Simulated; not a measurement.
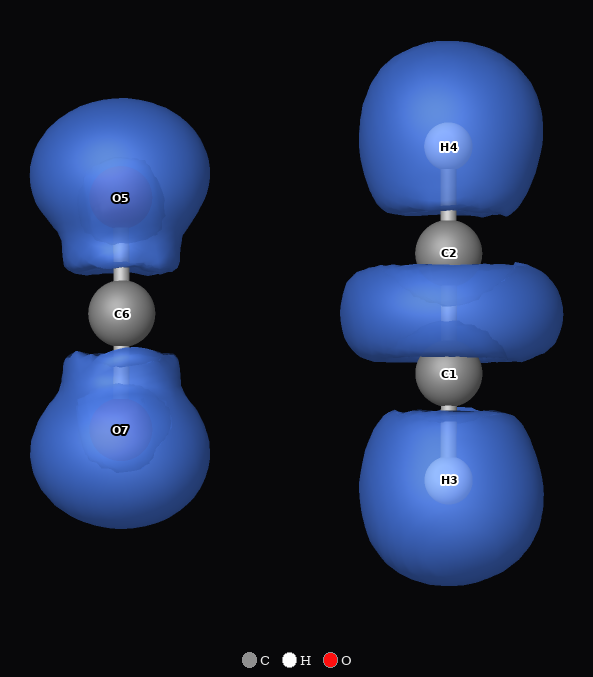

*C2H2···CO2. Isosurface of the electron localisation function at 0.75 (blue), seen across its widest extent. Only the valence region is drawn (cores and ρ < 0.01 e/Å³ removed).*

Geometry: PBE0-D4/def2-TZVP.

Level of theory: RKS PBE0-D4/def2-TZVPPD.

```xyz
7

C     0.6204   -0.5718   -1.2675
C    -0.2529    0.2182   -1.4846
H     1.3966   -1.2739   -1.0704
H    -1.0300    0.9212   -1.6748
O    -1.0885    0.9987    1.6246
C    -0.2439    0.2346    1.8263
O     0.5983   -0.5272    2.0462
```

### Where are the electrons localised?

The surface consists of one region between bonded C–C atoms (shared pairs), two regions around hydrogen nuclei and two regions on O in which the atom's valence shell and bonds are merged. Along the contacts the grid gives the following. C2···C6 (3.31 Å): the ELF dips to about 0 between them; a weak contact between the two molecules. C–O (1.16 Å): the ELF peaks at about 0.85 between the atoms; a short, multiple covalent bond.

Time and hardware: the PBE0-D4/def2-TZVPPD run behind this (7 atoms in its input) took 1.2 s (wall time) on 4 threads of Intel Xeon 6975P-C. Command: `dft run in.yaml --threads 4 --pin off --events-out ev --progress --plain --max-ram 9574MiB`. The host was shared, so the time is rough. The program was a development build.
